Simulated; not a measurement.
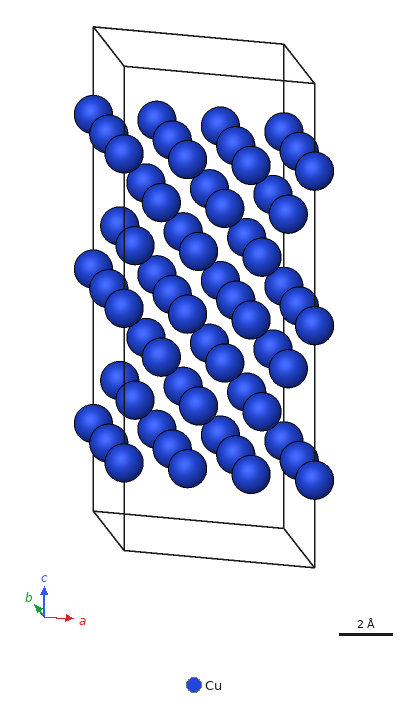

The input geometry (spheres-only view of the 3 × 2 repeat of the cell, with the vacuum cut short, seen slightly off an axis).

**Cu: geometry relaxation (part 1 of 2)**

The run: geometry relaxation of Cu (slab, 7 atoms in the cell). Method and program: DFT, PBEsol, plane waves, PAW, no spin polarisation.

Input:
```yaml
crystal:
  lattice:
    - [2.5198192012, 0.0, 0.0]
    - [-1.2599096006, 2.1822274411, 0.0]
    - [0.0, 0.0, 28.3445]
  atoms:
    - { symbol: Cu, position: [0.0, 0.0, 0.2822409536] }
    - { symbol: Cu, position: [0.333333334, 0.666666666, 0.3548273023] }
    - { symbol: Cu, position: [0.666666667, 0.333333333, 0.427413651] }
    - { symbol: Cu, position: [0.0, 0.0, 0.4999999997] }
    - { symbol: Cu, position: [0.333333334, 0.666666666, 0.572586349] }
    - { symbol: Cu, position: [0.666666667, 0.333333333, 0.6451726977] }
    - { symbol: Cu, position: [0.0, 0.0, 0.7177590464] }
kpoints:
  mp_grid: { grid: [18, 18, 1] }
scf:
  occupations: { method: fermi_dirac, width: 0.1 }
hamiltonian:
  xc: pbesol
  pseudopotentials: { kind: paw, source: dft }
output:
  forces: true
  stress: true
  eigenvalues: true
relax:
  f_tol: 0.01
  max_steps: 40
efield:
  axis: 3
  amplitude: 0
  dipole_correction: true
```

Run on 3 threads of Arm Neoverse V1, 24 GiB of memory available, shared host.

Launched with:
```bash
dft run input.yaml --threads 3 --pin off --max-ram 8192MiB --backend cpu --events-out ev --progress --plain --runs-dir out
```

Log:
```
Warning: output.stress: scf.convergence.dr2_threshold = 1e-7 eV (the SCF's general default) is looser than the 7e-10 eV advised for a printed stress (1e-10 eV for each atom of the cell: 7). What an SCF threshold leaves in a stress goes as its square root, and in the free energy as the threshold itself, and one threshold admits the most on a small cell: of the crystals measured, under no hybrid functional and no lock of the moments, on runs that ended without the residual-converged pass, on stresses that held no estimate of that error, the worst erred by over 100 MPa in a component at 1e-7 eV an atom and by under 5 at 1e-10. Every solve of this run answers to scf.convergence.dr2_threshold, and the tensor of one is reported: a single SCF on the reported geometry and on this run's grids (its basis.xc_grid and basis.ecutrho_ratio typed), with scf.convergence.dr2_threshold at 7e-10 eV or tighter, prints it and tightens no other solve. Else set scf.convergence.dr2_threshold to 7e-10 eV or tighter. The threshold is an SCF's pass mark: one that does not reach it within its budget of iterations ends unconverged, or closes short of it on a stop that the run arms, and scf.convergence.dr2_threshold's page says what that costs each kind of run
Engine: dft, aarch64-unknown-linux-gnu
Pseudopotentials: kind: paw
Pseudopotential: Cu, paw, valence charge 19, recommended cutoff 700 eV (normal), Cu.paw
Functional definition: PBEsol
  exchange = pbesol_x
  correlation = pbesol_c
Crystal: 7 atoms, lattice volume = 155.861 Å³
Basis set: ecut = 700 eV, 6711 PW (Γ), exchange–correlation on 48×48×500 points (8 copies of the dense FFT grid, shifted against one another)
Bands: 80, of which v1, the nominal top of the filled ones, is band 67 counted from 1 (66 counted from 0)
Symmetry: 6 space group operations
k-points: 37 of 324 (time reversal used)
Non-local potential: Cu, projectors of the file, l = 0: 3, l = 1: 3, l = 2: 3, l = 3: 1, l = 4: 1
PAW form: soft (Blöchl's): semilocal exchange-correlation on the pseudo side does not see the compensation charge
PAW frozen core: Cu, regenerated for the run's functional, and the local potential with it (the file was generated under x = pbe(κ = 0.804, μ = 0.2195149727645171), c = pbe(β = 0.06672455060314922))
PAW one-centre angular grid: Cu, 590 points (default); XC on 64 Gauss nodes
Initial density: superposition of atomic densities (neutral atoms: chi_scale 0, normalization atom)
Initial wavefunctions: pseudopotential atomic-orbital guess
Functional: x = pbesol(κ = 0.804, μ = 0.12345679012345678), c = pbesol(β = 0.046)
SCF iter   1: F=—  HF=-46127.234451 eV  |F-HF|=—  |Δ(HF+E_count)|=         —  Δρ=1.77e-1  dr2=3.42e1  ethr=3.10e-3  p=0.000 e·Å  D=2.15e-13 V/Å  ΔV_dip=-0.00 eV  dr2_dipole=1.64e-8  V_vac-E_F(+/−)=4.43/4.43 eV  ⟨swp⟩=7.5  Hψ=12299  notcnv=0  defer=67
efield: sawtooth ramp at fractional position 0.9500 (placed from the atoms, in the widest stretch of the axis that holds none; the zero of the levels goes with the place), width 0.1000; the density the first Hamiltonian is built on has a dipole p = 0.000 e·Å; the dipole correction subtracts the counter field D = 2.15e-13 V/Å, which shifts the + side's vacuum level by -0.00 eV against the − side's; the planar-averaged density in the ramp window peaks in size at 2.5e-6 e/Å³
preconditioner: auto → LDOS  [metal: Δε(μ)=0.078 eV  Ē_g=8.390 eV  σ=0.100 eV  W_gap=0.19  n_scr=22 (ndim 8)  ℏωp=26.1 eV  f_vac=0.466  D(μ)=3.32/eV (n_scr^D=16)  β→1.0]
SCF iter   2: F=—  HF=-46130.301303 eV  |F-HF|=—  |Δ(HF+E_count)|=    3.07e0  Δρ=2.06e-1  dr2=3.32e1  ethr=3.10e-3  p=0.000 e·Å  D=1.26e-5 V/Å  ΔV_dip=-0.00 eV  dr2_dipole=4.37e-7  V_vac-E_F(+/−)=4.92/4.92 eV  ⟨swp⟩=4.0  Hψ=8249  notcnv=0  defer=138
SCF iter   3: F=—  HF=-46120.167416 eV  |F-HF|=—  |Δ(HF+E_count)|=    1.01e1  Δρ=2.89e-2  dr2=6.34e-1  ethr=3.10e-3  p=0.000 e·Å  D=7.22e-6 V/Å  ΔV_dip=-0.00 eV  dr2_dipole=1.28e-7  V_vac-E_F(+/−)=5.08/5.08 eV  ⟨swp⟩=2.9  Hψ=7158  notcnv=0  defer=152
SCF iter   4: F=—  HF=-46120.021002 eV  |F-HF|=—  |Δ(HF+E_count)|=   1.46e-1  Δρ=1.05e-2  dr2=1.04e-1  ethr=4.77e-4  p=0.000 e·Å  D=5.81e-6 V/Å  ΔV_dip=-0.00 eV  dr2_dipole=5.02e-9  V_vac-E_F(+/−)=4.98/4.98 eV  ⟨swp⟩=2.8  Hψ=5777  notcnv=0  defer=154
SCF iter   5: F=—  HF=-46120.000423 eV  |F-HF|=—  |Δ(HF+E_count)|=   2.06e-2  Δρ=1.41e-3  dr2=4.58e-3  ethr=7.81e-5  p=0.000 e·Å  D=2.78e-6 V/Å  ΔV_dip=-0.00 eV  dr2_dipole=1.66e-8  V_vac-E_F(+/−)=5.00/5.00 eV  ⟨swp⟩=2.1  Hψ=4906  notcnv=0  defer=156
SCF iter   6: F=—  HF=-46120.000895 eV  |F-HF|=—  |Δ(HF+E_count)|=   4.72e-4  Δρ=5.97e-4  dr2=4.29e-4  ethr=3.45e-6  p=0.000 e·Å  D=6.02e-7 V/Å  ΔV_dip=-0.00 eV  dr2_dipole=4.96e-11  V_vac-E_F(+/−)=4.98/4.98 eV  ⟨swp⟩=2.1  Hψ=4266  notcnv=0  defer=156
SCF iter   7: F=—  HF=-46120.000423 eV  |F-HF|=—  |Δ(HF+E_count)|=   4.72e-4  Δρ=1.83e-4  dr2=4.05e-5  ethr=3.23e-7  p=-0.000 e·Å  D=-2.73e-8 V/Å  ΔV_dip=0.00 eV  dr2_dipole=1.25e-11  V_vac-E_F(+/−)=4.97/4.97 eV  ⟨swp⟩=2.0  Hψ=4392  notcnv=0  defer=156
SCF iter   8: F=—  HF=-46120.000421 eV  |F-HF|=—  |Δ(HF+E_count)|=   1.57e-6  Δρ=7.14e-5  dr2=1.04e-5  ethr=3.05e-8  p=0.000 e·Å  D=6.10e-8 V/Å  ΔV_dip=-0.00 eV  dr2_dipole=1.18e-11  V_vac-E_F(+/−)=4.97/4.97 eV  ⟨swp⟩=2.1  Hψ=4221  notcnv=0  defer=156
iter 9 did not close the SCF: its close was put off until two iterations running show no level that it waits for move by more than its bar (scf_convergence_deferred on its scf_iter line)
SCF iter   9: F=-46120.000421 eV  HF=-46120.000423 eV  |F-HF|=2.38e-6  |Δ(HF+E_count)|=   2.40e-6  Δρ=4.63e-5  dr2=2.02e-6  ethr=1.88e-9  p=0.000 e·Å  D=6.82e-8 V/Å  ΔV_dip=-0.00 eV  dr2_dipole=1.18e-13  V_vac-E_F(+/−)=4.96/4.96 eV  ⟨swp⟩=13.0  Hψ=17694  notcnv=0
iter 10 did not close the SCF: its close was put off until two iterations running show no level that it waits for move by more than its bar (scf_convergence_deferred on its scf_iter line)
SCF iter  10: F=-46120.000423 eV  HF=-46120.000423 eV  |F-HF|=6.32e-8  |Δ(HF+E_count)|=   4.15e-7  Δρ=1.23e-5  dr2=1.58e-7  ethr=1.52e-9  p=0.000 e·Å  D=3.89e-8 V/Å  ΔV_dip=-0.00 eV  dr2_dipole=2.54e-14  V_vac-E_F(+/−)=4.96/4.96 eV  ⟨swp⟩=4.6  Hψ=12419  notcnv=0
SCF iter  11: F=-46120.000423 eV  HF=-46120.000423 eV  |F-HF|=3.85e-8  |Δ(HF+E_count)|=   6.94e-8  Δρ=5.77e-6  dr2=3.86e-8  ethr=1.19e-10  p=0.000 e·Å  D=2.19e-8 V/Å  ΔV_dip=-0.00 eV  dr2_dipole=8.94e-15  V_vac-E_F(+/−)=4.96/4.96 eV  ⟨swp⟩=5.4  Hψ=10841  notcnv=0
SCF 1 converged in 11 iterations: F = -46120.000423 eV  dr2 = 3.86e-8
  greatest PAW one-centre occupation: 0.996 electrons in one spin orbital (limit 2), on the Cu atom at site 3 (counted from 0), in its partial waves of l = 0
relax step   1: F+E_penalty+E_count = -46120.00042301 eV  Δ(F+E_penalty+E_count) = +0.000e0 eV  max|allowed force component| = 8.689e-2 eV/Å  Δτ_max = 0.0000 Å  (11 SCF iters, dr2 threshold 2.50e-6 eV, accepted)
Initial density: handed on by an earlier stage of this run
Initial wavefunctions: those handed on with the density
iter 1 solved again at ethr=7.19e-7 eV; its pass at ethr=3.10e-3 eV (dr2=9.56e-4 eV) is discarded
SCF iter   1: F=—  HF=-46120.002512 eV  |F-HF|=—  |Δ(HF+E_count)|=         —  Δρ=7.95e-4  dr2=9.03e-4  ethr=7.19e-7  p=0.000 e·Å  D=2.19e-8 V/Å  ΔV_dip=-0.00 eV  dr2_dipole=4.89e-15  V_vac-E_F(+/−)=4.96/4.96 eV  ⟨swp⟩=3.2  Hψ=10221  notcnv=0  defer=154
efield: sawtooth ramp at fractional position 0.9500 (handed on by an earlier solve), width 0.1000; the density the first Hamiltonian is built on has a dipole p = 0.000 e·Å; the dipole correction subtracts the counter field D = 2.19e-8 V/Å, which shifts the + side's vacuum level by -0.00 eV against the − side's; the planar-averaged density in the ramp window peaks in size at 2.0e-6 e/Å³
preconditioner: auto → LDOS  [metal: Δε(μ)=0.020 eV  Ē_g=9.315 eV  σ=0.100 eV  W_gap=0.05  n_scr=22 (ndim 8)  ℏωp=26.1 eV  f_vac=0.466  D(μ)=2.45/eV (n_scr^D=14)  β→1.0]
SCF iter   2: F=—  HF=-46120.002262 eV  |F-HF|=—  |Δ(HF+E_count)|=   2.49e-4  Δρ=4.53e-4  dr2=2.87e-4  ethr=6.79e-7  p=0.000 e·Å  D=3.71e-9 V/Å  ΔV_dip=-0.00 eV  dr2_dipole=1.52e-13  V_vac-E_F(+/−)=4.97/4.97 eV  ⟨swp⟩=2.0  Hψ=4508  notcnv=0  defer=154
SCF iter   3: F=—  HF=-46120.001779 eV  |F-HF|=—  |Δ(HF+E_count)|=   4.84e-4  Δρ=3.53e-4  dr2=1.44e-4  ethr=2.16e-7  p=0.000 e·Å  D=9.78e-9 V/Å  ΔV_dip=-0.00 eV  dr2_dipole=7.93e-16  V_vac-E_F(+/−)=4.96/4.96 eV  ⟨swp⟩=2.0  Hψ=5246  notcnv=0  defer=154
SCF iter   4: F=—  HF=-46120.001758 eV  |F-HF|=—  |Δ(HF+E_count)|=   2.05e-5  Δρ=8.83e-5  dr2=7.94e-6  ethr=1.08e-7  p=0.000 e·Å  D=7.48e-9 V/Å  ΔV_dip=-0.00 eV  dr2_dipole=3.33e-14  V_vac-E_F(+/−)=4.96/4.96 eV  ⟨swp⟩=2.0  Hψ=3900  notcnv=0  defer=154
SCF iter   5: F=—  HF=-46120.001756 eV  |F-HF|=—  |Δ(HF+E_count)|=   1.74e-6  Δρ=3.75e-5  dr2=1.26e-6  ethr=5.97e-9  p=0.000 e·Å  D=9.21e-10 V/Å  ΔV_dip=-0.00 eV  dr2_dipole=7.26e-14  V_vac-E_F(+/−)=4.96/4.96 eV  ⟨swp⟩=2.0  Hψ=4273  notcnv=0  defer=154
SCF iter   6: F=-46120.001756 eV  HF=-46120.001756 eV  |F-HF|=2.70e-8  |Δ(HF+E_count)|=   1.45e-7  Δρ=5.34e-6  dr2=2.81e-8  ethr=3.55e-10  p=0.000 e·Å  D=3.77e-9 V/Å  ΔV_dip=-0.00 eV  dr2_dipole=3.08e-14  V_vac-E_F(+/−)=4.96/4.96 eV  ⟨swp⟩=12.4  Hψ=14494  notcnv=0
SCF 2 converged in 6 iterations: F = -46120.001756 eV  dr2 = 2.81e-8
relax step   2: F+E_penalty+E_count = -46120.00175612 eV  Δ(F+E_penalty+E_count) = -1.333e-3 eV  max|allowed force component| = 5.493e-2 eV/Å  Δτ_max = 0.0122 Å  (6 SCF iters, dr2 threshold 4.72e-7 eV, accepted)
SCF iter   1: F=—  HF=-46120.003703 eV  |F-HF|=—  |Δ(HF+E_count)|=         —  Δρ=1.20e-3  dr2=2.29e-3  ethr=1.55e-5  p=0.000 e·Å  D=3.77e-9 V/Å  ΔV_dip=-0.00 eV  dr2_dipole=2.28e-12  V_vac-E_F(+/−)=4.96/4.96 eV  ⟨swp⟩=4.0  Hψ=7206  notcnv=0  defer=155
efield: sawtooth ramp at fractional position 0.9500 (handed on by an earlier solve), width 0.1000; the density the first Hamiltonian is built on has a dipole p = 0.000 e·Å; the dipole correction subtracts the counter field D = 3.77e-9 V/Å, which shifts the + side's vacuum level by -0.00 eV against the − side's; the planar-averaged density in the ramp window peaks in size at 1.8e-6 e/Å³
preconditioner: auto → LDOS  [metal: Δε(μ)=0.027 eV  Ē_g=9.330 eV  σ=0.100 eV  W_gap=0.07  n_scr=22 (ndim 8)  ℏωp=26.1 eV  f_vac=0.467  D(μ)=2.43/eV (n_scr^D=14)  β→1.0]
SCF iter   2: F=—  HF=-46120.003121 eV  |F-HF|=—  |Δ(HF+E_count)|=   5.82e-4  Δρ=6.43e-4  dr2=5.27e-4  ethr=1.73e-6  p=-0.000 e·Å  D=-1.41e-7 V/Å  ΔV_dip=0.00 eV  dr2_dipole=6.53e-12  V_vac-E_F(+/−)=4.96/4.96 eV  ⟨swp⟩=2.1  Hψ=5104  notcnv=0  defer=155
SCF iter   3: F=—  HF=-46120.003082 eV  |F-HF|=—  |Δ(HF+E_count)|=   3.92e-5  Δρ=5.60e-4  dr2=3.31e-4  ethr=3.96e-7  p=0.000 e·Å  D=2.76e-8 V/Å  ΔV_dip=-0.00 eV  dr2_dipole=1.09e-12  V_vac-E_F(+/−)=4.95/4.95 eV  ⟨swp⟩=2.6  Hψ=5348  notcnv=0  defer=155
SCF iter   4: F=—  HF=-46120.003033 eV  |F-HF|=—  |Δ(HF+E_count)|=   4.84e-5  Δρ=1.41e-4  dr2=2.06e-5  ethr=2.49e-7  p=0.000 e·Å  D=2.75e-8 V/Å  ΔV_dip=-0.00 eV  dr2_dipole=4.37e-14  V_vac-E_F(+/−)=4.95/4.95 eV  ⟨swp⟩=2.0  Hψ=3971  notcnv=0  defer=155
SCF iter   5: F=—  HF=-46120.002577 eV  |F-HF|=—  |Δ(HF+E_count)|=   4.56e-4  Δρ=6.19e-5  dr2=3.53e-6  ethr=1.55e-8  p=0.000 e·Å  D=9.61e-9 V/Å  ΔV_dip=-0.00 eV  dr2_dipole=2.39e-13  V_vac-E_F(+/−)=4.95/4.95 eV  ⟨swp⟩=2.0  Hψ=4385  notcnv=0  defer=155
iter 6 did not close the SCF: its close was put off until two iterations running show no level that it waits for move by more than its bar (scf_convergence_deferred on its scf_iter line)
SCF iter   6: F=-46120.002576 eV  HF=-46120.002576 eV  |F-HF|=7.31e-8  |Δ(HF+E_count)|=   5.29e-7  Δρ=9.03e-6  dr2=7.68e-8  ethr=1.42e-10  p=0.000 e·Å  D=3.72e-9 V/Å  ΔV_dip=-0.00 eV  dr2_dipole=6.62e-15  V_vac-E_F(+/−)=4.95/4.95 eV  ⟨swp⟩=12.4  Hψ=17362  notcnv=0
SCF iter   7: F=-46120.002576 eV  HF=-46120.002576 eV  |F-HF|=2.91e-8  |Δ(HF+E_count)|=   2.07e-9  Δρ=5.27e-6  dr2=2.39e-8  ethr=5.77e-11  p=0.000 e·Å  D=2.04e-9 V/Å  ΔV_dip=-0.00 eV  dr2_dipole=1.30e-15  V_vac-E_F(+/−)=4.95/4.95 eV  ⟨swp⟩=4.9  Hψ=11779  notcnv=0
SCF 3 converged in 7 iterations: F = -46120.002576 eV  dr2 = 2.39e-8
  greatest PAW one-centre occupation: 0.996 electrons in one spin orbital (limit 2), on the Cu atom at site 2 (counted from 0), in its partial waves of l = 0
relax step   3: F+E_penalty+E_count = -46120.00257646 eV  Δ(F+E_penalty+E_count) = -8.203e-4 eV  max|allowed force component| = 1.529e-3 eV/Å  Δτ_max = 0.0188 Å  (7 SCF iters, dr2 threshold 1.89e-7 eV, accepted)
iter 1 solved again at ethr=1.80e-11 eV; its pass at ethr=3.10e-3 eV (dr2=2.40e-8 eV) is discarded
SCF iter   1: F=—  HF=-46120.002576 eV  |F-HF|=—  |Δ(HF+E_count)|=         —  Δρ=5.26e-6  dr2=2.38e-8  ethr=1.80e-11  p=0.000 e·Å  D=2.04e-9 V/Å  ΔV_dip=-0.00 eV  dr2_dipole=1.30e-15  V_vac-E_F(+/−)=4.95/4.95 eV  ⟨swp⟩=1.0  Hψ=7104  notcnv=0
efield: sawtooth ramp at fractional position 0.9500 (handed on by an earlier solve), width 0.1000; the density the first Hamiltonian is built on has a dipole p = 0.000 e·Å; the dipole correction subtracts the counter field D = 2.04e-9 V/Å, which shifts the + side's vacuum level by -0.00 eV against the − side's; the planar-averaged density in the ramp window peaks in size at 1.8e-6 e/Å³
preconditioner: auto → LDOS  [metal: Δε(μ)=0.025 eV  Ē_g=9.328 eV  σ=0.100 eV  W_gap=0.06  n_scr=22 (ndim 8)  ℏωp=26.1 eV  f_vac=0.467  D(μ)=2.44/eV (n_scr^D=14)  β→1.0]
SCF iter   2: F=-46120.002576 eV  HF=-46120.002577 eV  |F-HF|=1.10e-7  |Δ(HF+E_count)|=   1.10e-8  Δρ=9.41e-6  dr2=9.12e-8  ethr=1.79e-11  p=0.000 e·Å  D=4.28e-10 V/Å  ΔV_dip=-0.00 eV  dr2_dipole=1.58e-15  V_vac-E_F(+/−)=4.95/4.95 eV  ⟨swp⟩=6.5  Hψ=11571  notcnv=0
SCF 4 converged in 2 iterations: F = -46120.002576 eV  dr2 = 9.12e-8
  greatest PAW one-centre occupation: 0.996 electrons in one spin orbital (limit 2), on the Cu atom at site 4 (counted from 0), in its partial waves of l = 0
relax step   4: F+E_penalty+E_count = -46120.00257639 eV  Δ(F+E_penalty+E_count) = +7.218e-8 eV  max|allowed force component| = 1.432e-3 eV/Å  Δτ_max = 0.0000 Å  (2 SCF iters, accepted)
```

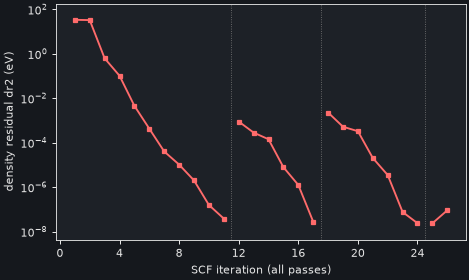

Convergence of the self-consistent field: density residual dr2 against the SCF iteration. The dotted lines part the SCF passes of the relaxation: geometry steps, rejected trials and re-solves on a re-selected basis. The passes take 11, 6, 7 and 2 iterations.

Timing: the run behind this (7 atoms in its input) needed 2.9 min of wall time on 3 threads of Arm Neoverse V1. The machine was shared, so the time is rough. The program was a development build.
